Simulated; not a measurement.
# TaAg2Br2: a trial structure relaxed, part 2 of 3

The task: take a trial cell of TaAg2Br2 to zero force and stress.

DFT PBE, scalar-relativistic, plane waves, PAW. The steps go on from the part before.

### 4 Rough relaxation on the coarse mesh

Input file input.yaml:

```yaml
crystal:
  lattice:
    - [5.75264471, 0.0, 0.0]
    - [-2.87632236, 4.98193646, 0.0]
    - [0.0, 0.0, 4.62293453]
  atoms:
    - { symbol: Ta, position: [0.0, 0.0, 0.0], spin: 1.0 }
    - { symbol: Ag, position: [0.33333333, 0.66666667, 0.5], spin: 1.0 }
    - { symbol: Ag, position: [0.66666667, 0.33333333, 0.5], spin: 1.0 }
    - { symbol: Br, position: [0.33333333, 0.66666667, 0.0] }
    - { symbol: Br, position: [0.66666667, 0.33333333, 0.0] }
basis:
  ecutwfc: 420
kpoints:
  mp_grid: { grid: [6, 6, 4] }
hamiltonian:
  xc: pbe
scf:
  occupations: { method: gaussian, width: 0.1 }
  lower_state_search: "off"
output:
  forces: true
  stress: true
  eigenvalues: true
  populations: true
magnetization:
  spin_polarized: true
relax:
  adjacent_minimum: "off"
  f_tol: 0.04
  max_steps: 70
  cell: { stress_tol: 0.4 }
```

Started as:

```console
$ dft run input.yaml --threads 1 --pin off --max-ram 2560MiB --backend cpu --events-out ev --progress --plain --runs-dir out
```

The log of the run:

```text
Warning: RAYON_NUM_THREADS=1 ignored (pool sized by the plan → 1); use --threads N
Engine: dft, x86_64-unknown-linux-gnu
Pseudopotentials: kind: paw
Pseudopotential: Ta, paw, valence charge 13, recommended cutoff 420 eV (normal), Ta.paw
Pseudopotential: Ag, paw, valence charge 19, recommended cutoff 420 eV (normal), Ag.paw
Pseudopotential: Br, paw, valence charge 7, recommended cutoff 420 eV (normal), Br.paw
Functional definition: PBE
  parameter kappa = 0.804
  parameter beta = 0.06672455060314922
  exchange = pbe_x(kappa = kappa, mu = beta*pi^2/3)
  correlation = pbe_c(beta = beta)
Crystal: 5 atoms, lattice volume = 132.490 Å³
Basis set: ecut = 420 eV, 2619 PW (Γ), exchange–correlation on 80×80×64 points (8 copies of the dense FFT grid, shifted against one another)
Bands: 41, of which v1, the nominal top of the filled ones, is band 33 counted from 1 (32 counted from 0)
Symmetry: 24 space group operations
Space group: P6/mmm (ITA 191), of the structure as read, at distance tolerance 5.1e-5 Å
Magnetic group: BNS 191.233 (UNI 1463), of the structure as read, at distance tolerance 5.1e-5 Å
k-points: 21 of 144
Non-local potential: Ta, projectors of the file, l = 0: 3, l = 1: 2, l = 2: 2, l = 3: 1
Non-local potential: Ag, projectors of the file, l = 0: 3, l = 1: 2, l = 2: 2, l = 3: 1
Non-local potential: Br, projectors of the file, l = 0: 2, l = 1: 2, l = 2: 2
PAW form: soft (Blöchl's): semilocal exchange-correlation on the pseudo side does not see the compensation charge
PAW one-centre angular grid: Ta, 590 points (default); XC on 64 Gauss nodes
PAW one-centre angular grid: Ag, 590 points (default); XC on 64 Gauss nodes
PAW one-centre angular grid: Br, 110 points (default); XC on 64 Gauss nodes
Initial density: superposition of atomic densities (chi_scale 0.1, normalization cell, long waves kept (reshape's long-wave potential 0.01 eV rms))
Starting moments: Σ|m| = 3 μB on 3 of 5 sites
Initial wavefunctions: pseudopotential atomic-orbital guess
Functional: x = pbe(κ = 0.804, μ = 0.2195149727645171), c = pbe(β = 0.06672455060314922)
SCF iter   1: F=—  HF=-30677.841486 eV  |F-HF|=—  |Δ(HF+E_count)|=         —  Δρ=7.71e-2 (↑7.71e-2 ↓5.79e-2)  dr2=6.53e1  dr2_m=1.10e0  M=1.722 μB ∫|m|=1.784 μB  β_m=0.30  ethr=3.10e-3  ⟨swp⟩=6.9  Hψ=6470  notcnv=0
preconditioner: auto → Kerker (q_TF=auto, 2.423 Å⁻¹)  [metal: Δε(μ)=0.011 eV  Ē_g=6.624 eV  σ=0.100 eV  W_gap=0.06  n_scr=26 (ndim 8)  ℏωp=20.7 eV  f_vac=0.009  D(μ)=7.43/eV (n_scr^D=70)]
spin=Collinear: Kerker preconditioning applied to the charge; magnetization (m = ρ↑ − ρ↓) channel mixes plain (no charge-response kernel on spin).
SCF iter   2: F=—  HF=-30672.673235 eV  |F-HF|=—  |Δ(HF+E_count)|=    5.17e0  Δρ=3.31e-2 (↑3.31e-2 ↓2.97e-2)  dr2=3.58e0  dr2_m=9.41e-1  M=2.239 μB ∫|m|=2.257 μB  β_m=0.30  ethr=3.10e-3  ⟨swp⟩=3.0  Hψ=3510  notcnv=0  defer=97
SCF iter   3: F=—  HF=-30672.480616 eV  |F-HF|=—  |Δ(HF+E_count)|=   1.93e-1  Δρ=2.39e-2 (↑2.39e-2 ↓2.20e-2)  dr2=1.20e0  dr2_m=5.56e-1  M=2.471 μB ∫|m|=2.510 μB  β_m=0.30  ethr=3.10e-3  ⟨swp⟩=2.1  Hψ=2197  notcnv=0  defer=78
SCF iter   4: F=—  HF=-30672.411986 eV  |F-HF|=—  |Δ(HF+E_count)|=   6.86e-2  Δρ=1.66e-2 (↑1.62e-2 ↓1.66e-2)  dr2=2.53e-1  dr2_m=2.97e-1  M=2.616 μB ∫|m|=2.627 μB  β_m=0.30  ethr=1.85e-3  ⟨swp⟩=2.1  Hψ=2152  notcnv=0  defer=84
SCF iter   5: F=—  HF=-30672.478849 eV  |F-HF|=—  |Δ(HF+E_count)|=   6.69e-2  Δρ=1.35e-2 (↑1.35e-2 ↓1.28e-2)  dr2=3.48e-2  dr2_m=2.01e-1  M=2.765 μB ∫|m|=2.798 μB  β_m=0.30  ethr=3.89e-4  ⟨swp⟩=2.6  Hψ=3129  notcnv=0  defer=77
SCF iter   6: F=—  HF=-30672.563247 eV  |F-HF|=—  |Δ(HF+E_count)|=   8.44e-2  Δρ=1.10e-2 (↑1.10e-2 ↓9.65e-3)  dr2=4.14e-2  dr2_m=1.24e-1  M=2.856 μB ∫|m|=2.911 μB  β_m=0.30  ethr=5.35e-5  ⟨swp⟩=2.0  Hψ=2526  notcnv=0  defer=76
SCF iter   7: F=—  HF=-30672.634814 eV  |F-HF|=—  |Δ(HF+E_count)|=   7.16e-2  Δρ=7.84e-3 (↑6.26e-3 ↓7.84e-3)  dr2=9.56e-2  dr2_m=5.21e-2  M=2.817 μB ∫|m|=2.853 μB  β_m=0.30  ethr=5.35e-5  ⟨swp⟩=2.4  Hψ=3292  notcnv=0  defer=73
Mixer restart at iter 7: flushing history
spin-set hold released at iteration 7 (site moments contracting): the magnetisation degrees of freedom join the quasi-Newton model from the next iteration; the mixer history was flushed
SCF iter   8: F=—  HF=-30672.651282 eV  |F-HF|=—  |Δ(HF+E_count)|=   1.65e-2  Δρ=5.88e-3 (↑5.24e-3 ↓5.88e-3)  dr2=1.18e-2  dr2_m=3.62e-2  M=2.877 μB ∫|m|=2.941 μB  β_m=0.57  ethr=5.35e-5  ⟨swp⟩=2.0  Hψ=2452  notcnv=0  defer=73
SCF iter   9: F=—  HF=-30672.701997 eV  |F-HF|=—  |Δ(HF+E_count)|=   5.07e-2  Δρ=2.50e-3 (↑2.50e-3 ↓1.93e-3)  dr2=3.49e-3  dr2_m=5.72e-3  M=2.994 μB ∫|m|=3.096 μB  β_m=0.79  ethr=1.81e-5  ⟨swp⟩=2.0  Hψ=2896  notcnv=0  defer=73
SCF iter  10: F=—  HF=-30672.711148 eV  |F-HF|=—  |Δ(HF+E_count)|=   9.15e-3  Δρ=4.04e-4 (↑4.04e-4 ↓2.61e-4)  dr2=6.23e-4  dr2_m=7.69e-5  M=3.020 μB ∫|m|=3.142 μB  β_m=0.84  ethr=5.37e-6  ⟨swp⟩=2.1  Hψ=3223  notcnv=0  defer=71
SCF iter  11: F=—  HF=-30672.711363 eV  |F-HF|=—  |Δ(HF+E_count)|=   2.15e-4  Δρ=1.44e-4 (↑1.44e-4 ↓1.38e-4)  dr2=1.08e-4  dr2_m=6.52e-6  M=3.019 μB ∫|m|=3.146 μB  β_m=0.86  ethr=9.59e-7  ⟨swp⟩=2.0  Hψ=2427  notcnv=0  defer=72
SCF iter  12: F=—  HF=-30672.711382 eV  |F-HF|=—  |Δ(HF+E_count)|=   1.86e-5  Δρ=5.58e-5 (↑5.58e-5 ↓5.10e-5)  dr2=2.42e-5  dr2_m=2.89e-7  M=3.019 μB ∫|m|=3.148 μB  β_m=0.88  ethr=1.66e-7  ⟨swp⟩=2.2  Hψ=2809  notcnv=0  defer=72
SCF iter  13: F=—  HF=-30672.711293 eV  |F-HF|=—  |Δ(HF+E_count)|=   8.84e-5  Δρ=1.99e-5 (↑1.99e-5 ↓1.83e-5)  dr2=3.27e-6  dr2_m=1.19e-7  M=3.019 μB ∫|m|=3.149 μB  β_m=0.94  ethr=3.72e-8  ⟨swp⟩=2.0  Hψ=2434  notcnv=0  defer=75
SCF iter  14: F=—  HF=-30672.711294 eV  |F-HF|=—  |Δ(HF+E_count)|=   3.18e-7  Δρ=6.64e-6 (↑6.64e-6 ↓5.26e-6)  dr2=1.41e-7  dr2_m=1.57e-8  M=3.019 μB ∫|m|=3.149 μB  β_m=0.97  ethr=5.02e-9  ⟨swp⟩=2.0  Hψ=2334  notcnv=0  defer=75
SCF iter  15: F=-30672.711294 eV  HF=-30672.711294 eV  |F-HF|=4.37e-9  |Δ(HF+E_count)|=   1.60e-7  Δρ=1.93e-6 (↑1.93e-6 ↓1.56e-6)  dr2=1.60e-8  dr2_m=1.46e-9  M=3.019 μB ∫|m|=3.149 μB  ethr=1.54e-10  ⟨swp⟩=10.9  Hψ=7229  notcnv=0
SCF 1 converged in 15 iterations: F = -30672.711294 eV  dr2 = 1.60e-8
relax step   1: F+E_penalty+E_count = -30672.71129394 eV  Δ(F+E_penalty+E_count) = +0.000e0 eV  max|allowed force component| = 1.443e-16 eV/Å  Δτ_max = 0.0000 Å  P = +6.924 GPa  Ω = 132.490 Å³  (15 SCF iters, dr2 threshold 1.00e-7 eV, accepted)
[... from here on, the SCF cycles and remarks between the steps are left out ...]
relax step   2: F+E_penalty+E_count = -30673.62269816 eV  Δ(F+E_penalty+E_count) = -9.114e-1 eV  max|allowed force component| = 2.537e-16 eV/Å  Δτ_max = 0.0000 Å  P = +2.217 GPa  Ω = 135.373 Å³  energy of the carried Pulay correction = -9.293e-4 eV  (10 SCF iters, dr2 threshold 5.00e-7 eV, accepted)
relax step   3: F+E_penalty+E_count = -30674.41408751 eV  Δ(F+E_penalty+E_count) = -7.914e-1 eV  max|allowed force component| = 1.772e-16 eV/Å  Δτ_max = 0.0000 Å  P = +0.020 GPa  Ω = 129.755 Å³  energy of the carried Pulay correction = +4.555e-6 eV  (8 SCF iters, dr2 threshold 5.00e-7 eV, accepted)
relax step   4: F+E_penalty+E_count = -30674.96108441 eV  Δ(F+E_penalty+E_count) = -5.470e-1 eV  max|allowed force component| = 3.423e-16 eV/Å  Δτ_max = 0.0000 Å  P = +0.641 GPa  Ω = 121.013 Å³  energy of the carried Pulay correction = +1.797e-3 eV  (8 SCF iters, dr2 threshold 5.00e-7 eV, accepted)
relax step   5: F+E_penalty+E_count = -30675.15815077 eV  Δ(F+E_penalty+E_count) = -1.971e-1 eV  max|allowed force component| = 1.036e-16 eV/Å  Δτ_max = 0.0000 Å  P = -0.096 GPa  Ω = 122.099 Å³  energy of the carried Pulay correction = +1.224e-3 eV  (9 SCF iters, dr2 threshold 5.00e-7 eV, accepted)
relax step   6: F+E_penalty+E_count = -30675.19089828 eV  Δ(F+E_penalty+E_count) = -3.275e-2 eV  max|allowed force component| = 2.877e-16 eV/Å  Δτ_max = 0.0000 Å  P = -0.219 GPa  Ω = 122.439 Å³  energy of the carried Pulay correction = +9.599e-4 eV  (7 SCF iters, dr2 threshold 5.00e-7 eV, accepted)
relax step   7: F+E_penalty+E_count = -30675.22461192 eV  Δ(F+E_penalty+E_count) = -3.371e-2 eV  max|allowed force component| = 3.331e-16 eV/Å  Δτ_max = 0.0000 Å  P = +0.275 GPa  Ω = 122.439 Å³  stress off target by 1.57e0 GPa  SCF on the basis re-selected at this cell (its energy is not comparable with the rows above)  (7 SCF iters)
relax step   8: F+E_penalty+E_count = -30675.24795641 eV  Δ(F+E_penalty+E_count) = -2.334e-2 eV  max|allowed force component| = 2.591e-16 eV/Å  Δτ_max = 0.0000 Å  P = +0.308 GPa  Ω = 123.553 Å³  energy of the carried Pulay correction = -2.304e-4 eV  (8 SCF iters, dr2 threshold 5.00e-7 eV, accepted)
relax step   9: F+E_penalty+E_count = -30675.28954299 eV  Δ(F+E_penalty+E_count) = -4.159e-2 eV  max|allowed force component| = 3.331e-16 eV/Å  Δτ_max = 0.0000 Å  P = +0.581 GPa  Ω = 126.032 Å³  energy of the carried Pulay correction = -7.356e-4 eV  (8 SCF iters, dr2 threshold 5.00e-7 eV, accepted)
relax step  10: F+E_penalty+E_count = -30675.31410543 eV  Δ(F+E_penalty+E_count) = -2.456e-2 eV  max|allowed force component| = 2.239e-16 eV/Å  Δτ_max = 0.0000 Å  P = -0.512 GPa  Ω = 132.703 Å³  energy of the carried Pulay correction = -2.082e-3 eV  (9 SCF iters, dr2 threshold 5.00e-7 eV, accepted)
relax step  11: F+E_penalty+E_count = -30675.35187878 eV  Δ(F+E_penalty+E_count) = -3.777e-2 eV  max|allowed force component| = 4.089e-16 eV/Å  Δτ_max = 0.0000 Å  P = +0.491 GPa  Ω = 133.684 Å³  energy of the carried Pulay correction = -2.254e-3 eV  (8 SCF iters, dr2 threshold 5.00e-7 eV, accepted)
relax step  12: F+E_penalty+E_count = -30675.35823592 eV  Δ(F+E_penalty+E_count) = -6.357e-3 eV  max|allowed force component| = 1.018e-16 eV/Å  Δτ_max = 0.0000 Å  P = -0.204 GPa  Ω = 138.891 Å³  energy of the carried Pulay correction = -3.243e-3 eV  (9 SCF iters, dr2 threshold 5.00e-7 eV, accepted)
relax step  13: F+E_penalty+E_count = -30675.38062588 eV  Δ(F+E_penalty+E_count) = -2.239e-2 eV  max|allowed force component| = 1.564e-16 eV/Å  Δτ_max = 0.0000 Å  P = +0.090 GPa  Ω = 138.891 Å³  stress off target by 5.20e-1 GPa  SCF on the basis re-selected at this cell (its energy is not comparable with the rows above)  (7 SCF iters)
relax step  14: F+E_penalty+E_count = -30675.38614611 eV  Δ(F+E_penalty+E_count) = -5.520e-3 eV  max|allowed force component| = 2.724e-16 eV/Å  Δτ_max = 0.0000 Å  P = +0.144 GPa  Ω = 140.423 Å³  energy of the carried Pulay correction = -2.754e-4 eV  (6 SCF iters, dr2 threshold 5.00e-7 eV, accepted)
relax step  15: F+E_penalty+E_count = -30675.39130696 eV  Δ(F+E_penalty+E_count) = -5.161e-3 eV  max|allowed force component| = 2.100e-16 eV/Å  Δτ_max = 0.0000 Å  P = +0.023 GPa  Ω = 144.846 Å³  energy of the carried Pulay correction = -1.102e-3 eV  (10 SCF iters, accepted)
relax step  16: F+E_penalty+E_count = -30675.39224093 eV  Δ(F+E_penalty+E_count) = -9.340e-4 eV  max|allowed force component| = 1.008e-16 eV/Å  Δτ_max = 0.0000 Å  P = +0.017 GPa  Ω = 144.846 Å³  stress off target by 2.11e-2 GPa  SCF on the basis re-selected at this cell (its energy is not comparable with the rows above)  (5 SCF iters)
basis re-selected at this cell: Δ(F+E_penalty+E_count) = -9.340e-4 eV, ΔP = -0.006 GPa vs the last step (what re-selecting the basis moved, of the pressure what is left beyond the Pulay correction that the steps carried, after the strain that the cell walked since its last selection, with what the two solves' SCF thresholds leave and, on support functions, any second-order correction that the steps lacked; it is no measure of the basis error at this ecutwfc). The dense FFT grid was sized anew with the basis: this SCF ran on 36×36×48 points, the steps before it on 36×36×45, so part of this shift can come from that change (see relax.cell in the input reference). This SCF's stress stands 2.11e-2 GPa from its target on what of the cell is left free (relax.cell.stress_tol is 4.00e-1 GPa) and its largest allowed force component is 1.01e-16 eV/Å (relax.f_tol is 4.00e-2 eV/Å): within both
SCF converged after 5 iterations
Magnetization: 2.8518 μB (33.9259 up, 31.0741 down)
Absolute magnetization: 2.9746 μB (∫|ρ↑−ρ↓|, with the PAW one-centre terms)
Spin contamination: 0.0584 ħ² per cell (⟨S²⟩ above its minimum at these occupations)
Per-site moments (μB) at R_I (Å): [(1.7243252154552018, 1.1674795077891085), (0.02129286575828156, 1.1674795077891087), (0.02129286575828162, 1.1674795077891087), (-0.011141444288940962, 1.1674795077891085), (-0.011141444288941156, 1.1674795077891087)]
Free energy (F): -30675.392241 eV
Harris-Foulkes:  -30675.392241 eV  (|F-HF|=1.14e-8)
Internal energy: -30675.371386 eV  (E = F + TS)
E sigma→0 (E₀):  -30675.381813 eV
Entropy (-TS):   -0.020855 eV (-4.171 meV/atom)
Fermi energy:    7.864156 eV
--- Per-component energies (eV) ---
  E_band       = -1060.863576
  E_kinetic    = 1688.436654
  E_local      = -8656.408163  (includes V_loc(G=0)·N_el)
  E_nonlocal   = 318.314800
  E_hartree    = 3713.734394
  E_xc         = -1111.549480
  E_vxc        = -873.395949  (∫ρ·V_xc dr)
  E_paw        = -20697.601343  (= ΣΔE_a)
  E_vpaw       = -965.281701  (= ΣTr[D̂ρ^β])
  E_aug_tail   = 0.000786  (compensation charges beyond the density's cutoff)
  E_ewald      = -5930.299033
  E_smearing   = -0.020855  (= −TS)
  E_closure    = 0.000000  (closes the sum)
  Σ components = -30675.392241   (vs F -30675.392241, Δ=0.00e0)
--- Forces (eV/Å), atoms counted from 1 ---
  atom   1  Ta     0.00000000     0.00000000     0.00000000
  atom   2  Ag    -0.00000000     0.00000000     0.00000000
  atom   3  Ag     0.00000000    -0.00000000     0.00000000
  atom   4  Br    -0.00000000     0.00000000     0.00000000
  atom   5  Br    -0.00000000     0.00000000    -0.00000000
  max |Σ_I F_I| component: 2.36e-16 eV/Å
--- Stress (GPa, compression-positive) ---
        0.021055       0.000000       0.000000
        0.000000       0.021055      -0.000000
        0.000000      -0.000000       0.008552
  P = ⅓ Tr σ = 0.0169 GPa (0.169 kbar)
--- Band table (eV; the first three rows and the last of 42) ---
  k-point 0 ↑: bands = ["-83.1303", "-83.1185", "-61.5573", "-46.6822", "-46.6822", "-46.6075", "-46.6075", "-46.5845", "-46.5704", "-28.2812", "-28.2812", "-28.0148", "-10.3336", "-7.6491", "0.1828", "0.1828", "2.0410", "3.6318", "4.1465", "4.1465", "4.1733", "4.1733", "4.1778", "4.1778", "4.5207", "4.5207", "4.7342", "4.7758", "4.9017", "4.9017", "4.9449", "7.0856", "7.0856", "7.7024", "8.4834", "9.8275", "9.8275", "10.5016", "13.3556", "13.3556", "14.0135"]
[... 3 lines left out ...]
--- Relaxed structure (13 steps of the walk, 13 accepted, 3 SCFs on fresh bases) ---
  F+E_penalty+E_count = -30675.39224093 eV   max|allowed force component| = 1.008e-16 eV/Å   (the final SCF, on the basis selected at the relaxed cell)
  cell:  # Å, volume = 144.8458 Å³
    - [4.902142604330283, 2.4599585312172952e-9, -3.9118847337672657e-33]
    - [-2.4510713042955277, 4.245380027094053, 8.847196611589167e-33]
    - [-1.0478882867071501e-33, 6.263679463772082e-33, 6.959906150510218]
  atoms:
    - { symbol: Ta, position: [8.221734852109878e-34, 5.953372021720371e-34, 3.801708854832988e-35] }
    - { symbol: Ag, position: [0.3333333333333332, 0.6666666666666664, 0.4999999999999999] }
    - { symbol: Ag, position: [0.6666666666666665, 0.33333333333333326, 0.4999999999999999] }
    - { symbol: Br, position: [0.3333333333333332, 0.6666666666666664, -1.1898803890139024e-33] }
    - { symbol: Br, position: [0.6666666666666665, 0.33333333333333326, 1.0736643998204698e-33] }
--- Löwdin populations: 5 sites ---
  site symbol       q [e]    m [muB]
     0     Ta     12.5657     2.8058
     1     Ag     19.0028     0.0196
     2     Ag     19.0028     0.0196
     3     Br      7.0722    -0.0329
     4     Br      7.0722    -0.0329
  spilling = 0.004373 (of n_electrons = 65.000000)
```

Wall time 1.7 min (1 thread of AMD EPYC 9R14 (Zen 4), shared host); peak memory 0.6 GiB.

Relaxation path:

| step | energy from step 1 (eV/cell) | largest force component (eV/Å) | pressure (GPa) | volume (Å³) |
| --- | --- | --- | --- | --- |
| 1 | 0.0000 | 0.0000 | 6.92 | 132.49 |
| 2 | -0.9114 | 0.0000 | 2.22 | 135.37 |
| 3 | -1.7028 | 0.0000 | 0.02 | 129.75 |
| 4 | -2.2498 | 0.0000 | 0.64 | 121.01 |
| 5 | -2.4469 | 0.0000 | -0.10 | 122.10 |
| 6 | -2.4796 | 0.0000 | -0.22 | 122.44 |
| 7 | -2.5133 | 0.0000 | 0.27 | 122.44 |
| 8 | -2.5367 | 0.0000 | 0.31 | 123.55 |
| 9 | -2.5782 | 0.0000 | 0.58 | 126.03 |
| 10 | -2.6028 | 0.0000 | -0.51 | 132.70 |
| 11 | -2.6406 | 0.0000 | 0.49 | 133.68 |
| 12 | -2.6469 | 0.0000 | -0.20 | 138.89 |
| 13 | -2.6693 | 0.0000 | 0.09 | 138.89 |
| 14 | -2.6749 | 0.0000 | 0.14 | 140.42 |
| 15 | -2.6800 | 0.0000 | 0.02 | 144.85 |
| 16 | -2.6809 | 0.0000 | 0.02 | 144.85 |

Step 1 is the start. Steps 7, 13, 16 each repeat the geometry before them on a plane-wave basis chosen anew, so the energy can jump there without any move.

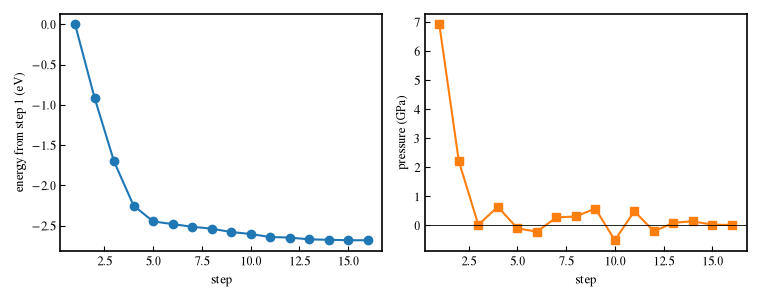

Energy and pressure along the relaxation.

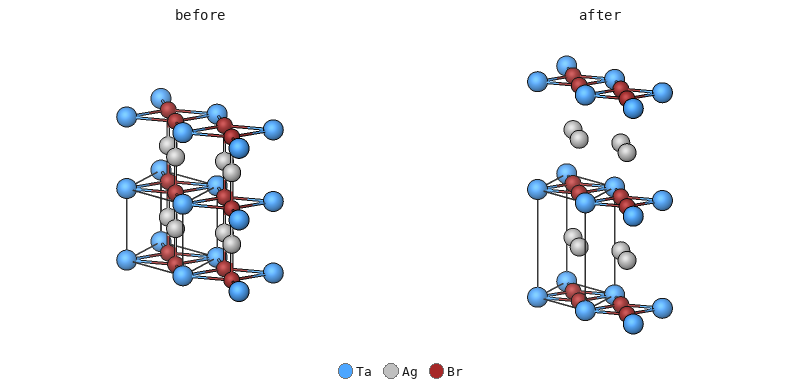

Before and after, at one scale.

|  | before | after | change |
| --- | --- | --- | --- |
| a (Å) | 5.753 | 4.902 | -14.8 % |
| b (Å) | 5.753 | 4.902 | -14.8 % |
| c (Å) | 4.623 | 6.960 | +50.6 % |
| volume (Å³/atom) | 26.50 | 28.97 | +9.3 % |
| shortest distance (Å) | 2.311 | 2.830 | +22.4 % |
| space group (0.01 Å) | P6/mmm | P6/mmm | same |

The end holds layers, chains or molecules that no bond joins, and this functional has no dispersion term, so the space between them comes out too large.

The run keeps the 24 symmetry operations of the start, so it could not have lowered the symmetry.

Per atom:

| atom | moment in the atom's sphere (μB) | Löwdin electrons |
| --- | --- | --- |
| Ta1 | 1.72 | 12.57 |
| Ag2 | 0.02 | 19.00 |
| Ag3 | 0.02 | 19.00 |
| Br4 | -0.01 | 7.07 |
| Br5 | -0.01 | 7.07 |

The Löwdin counts miss 0.28 of the 65 electrons, which the atomic orbitals do not span, so they are no charges.

(Continued in part 3 of 3.)
